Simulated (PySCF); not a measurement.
## Electronic structure of C2H7BO2P (doublet) in real space

Input file:

```
{"job": {"kind": "epr", "basis": "pcH-1"}, "charge": 0, "multiplicity": 2}
C     -1.212224    -0.291139    -0.769463
C     -1.143823    -0.395854     0.743094
O     -0.083890     0.389307     1.282535
B      0.955563     0.645890     0.457619
O      2.041517     1.324629     0.851383
P      0.734870    -0.033170    -1.324436
H     -1.651875    -1.170371    -1.231139
H     -1.747434     0.603495    -1.086371
H     -0.969048    -1.434898     1.049667
H     -2.066582    -0.040552     1.214857
H      2.041733     1.625281     1.761746
H      2.098415     0.160561    -1.864579
H      0.998390    -1.382691    -1.102641
```

Command:

```sh
OMP_NUM_THREADS=1 python probes_run.py task.json out
```

Geometry: GFN2-xTB.

Theory: UKS B3LYP, pcH-1 on B C H O P, non-relativistic, mean-field spin-orbit, GIAO (PySCF 2.14.0, density-fitted response routines).

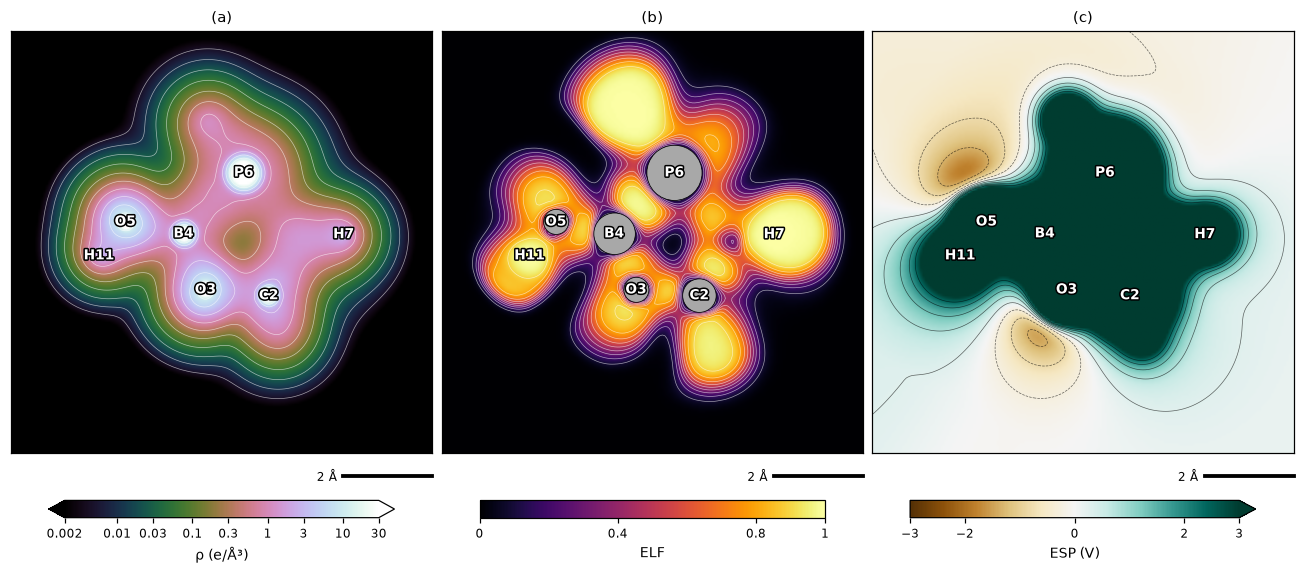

Figure 1. (a) total electron density; (b) ELF; (c) electrostatic potential on the plane of atoms O3, B4 and P6. Grey discs cover the atomic cores in the ELF map.

What do the fields say about this system?

Answer. The section cuts through C, O, B, P and H sites.
B–O (1.34 Å): the density is about 2.2 e/Å³ at the midpoint; the ELF peaks at about 0.90 between the atoms, as expected for a short, strongly polar bond.
C–O (1.43 Å): ρ is about 2 e/Å³ halfway, with its minimum of 1.7 e/Å³ about 0.5 Å from C; the ELF peaks at about 0.90 between the atoms, as expected for a polar covalent bond.
B–P (1.92 Å): the density is about 1 e/Å³ at the midpoint; the ELF peaks at about 1 between the atoms; a covalent bond.
O–H (0.96 Å): ρ at the midpoint is about 3.8 e/Å³; the ELF climbs to about 1 towards the hydrogen, as it does in any bond to H; a covalent bond by its length.
The ELF also peaks beside O3 and O5, away from the bonds: non-bonding electrons, paired or unpaired.
In this plane, outside the dense part of the molecule, the potential is most negative (−1.8 V) near O5.

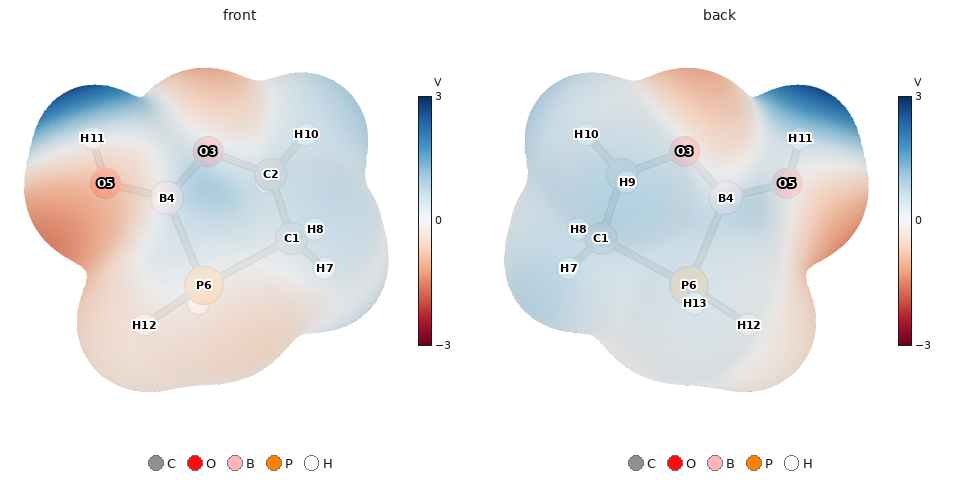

Figure 2. The electrostatic potential painted on the density surface at 0.002 e/bohr³, seen from the front and from behind; red is negative and blue positive.

Where is the surface potential most negative and most positive?

Answer. The most negative region (about −1.4 V, or −32 kcal/mol for a unit charge) lies over O5, the most positive (about +2.6 V, or +60 kcal/mol for a unit charge) over H11. O5 is a likely acceptor of a hydrogen bond.

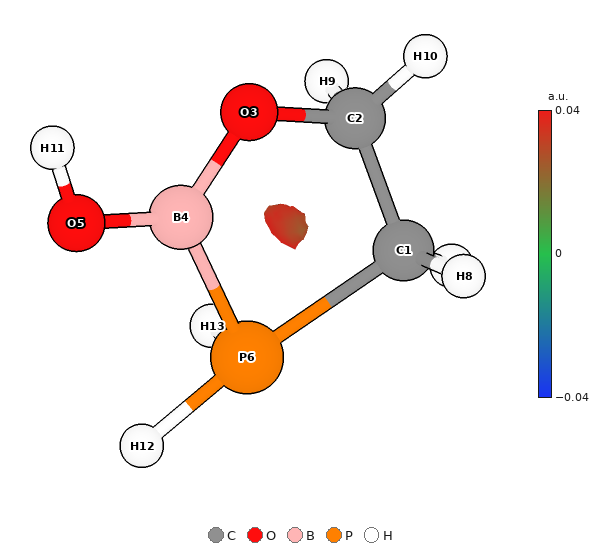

Figure 3. Non-covalent interaction (NCI) plot: the surface where the reduced density gradient is 0.4, for densities under 0.05 a.u., coloured by sign(λ₂)ρ; seen at a tilt.

What holds or crowds the atoms apart from the covalent bonds?

Answer. Inside the ring or cage of C1, C2, O3, B4 and P6: steric crowding (red).

Timing: the PySCF run behind this (13 atoms in its input) took 47 s of wall time on one thread of Arm Neoverse V1, with a peak memory of 0.89 GiB. The host was shared with other jobs, which can slow a run.
